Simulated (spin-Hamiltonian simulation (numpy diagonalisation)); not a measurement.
# Two EPR spectra of a boron centre

Both are simulated powder spectra of a spin-1/2 centre with a boron nucleus at 9.3 GHz, from spin Hamiltonians that differ in one respect. g along y went from 2.0155 to 2.0055. The spectrum alone wouldn't tell which axis was changed, because in spectrum 1 x has the same parameters as y.

For spectrum 1: spin S = 1/2; g = 2.0155; A⊥(¹¹B) = 312 MHz and A∥(¹¹B) = 381 MHz.

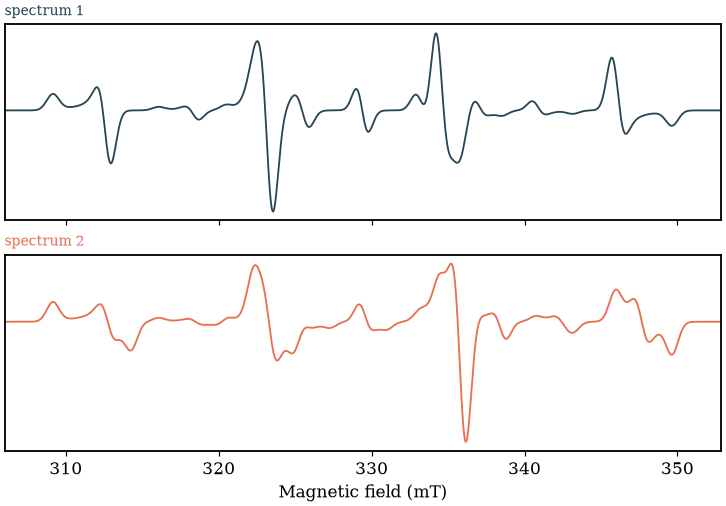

For crystallites with that axis along the field, this moves the resonance from 329.7 to 331.3 mT (hyperfine splitting left out). Signals of the other axes stay where they were.
